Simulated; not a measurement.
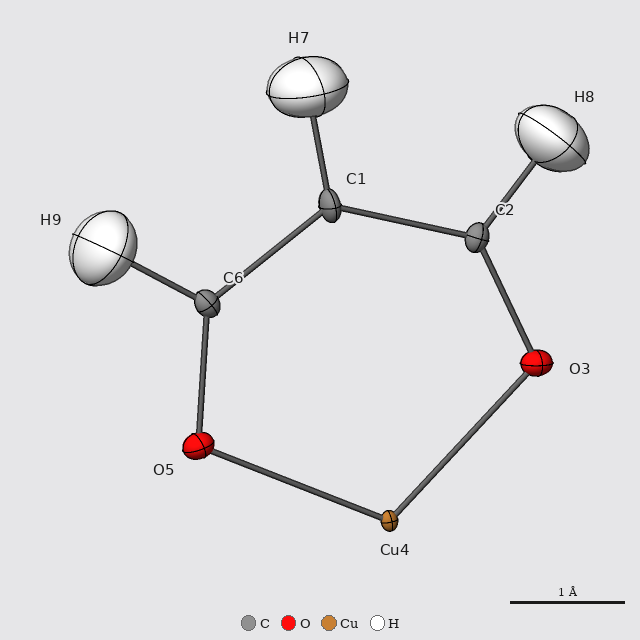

Displacement ellipsoids at the 50 % level, enlarged 2 times, from the internal vibrations of the free molecule (harmonic, no overall translation or rotation; no half-axis is drawn under 0.075 Å). Charge 0, singlet. Vibrations computed with RKS PBE0-D4/def2-TZVP. Temperature: 100 K.

List U_eq and the three principal root-mean-square amplitudes for each kind of atom.

```csv
atom,U_eq (Å²),rms amplitudes (Å)
C1,0.0021,"0.030, 0.049, 0.055"
"C2, C6",0.0016,"0.034, 0.042, 0.043"
"O3, O5",0.0022,"0.037, 0.046, 0.056"
Cu4,0.00046,"0.015, 0.016, 0.030"
H7,0.0149,"0.085, 0.114, 0.157"
"H8, H9",0.0157,"0.083, 0.111, 0.167"
```

Run time: the PBE0-D4/def2-TZVP vibrational analysis behind this (9 atoms in its input) took 3.8 min (wall time) on 4 threads of Arm Neoverse V1. The host was shared with other jobs. The program was a development build.
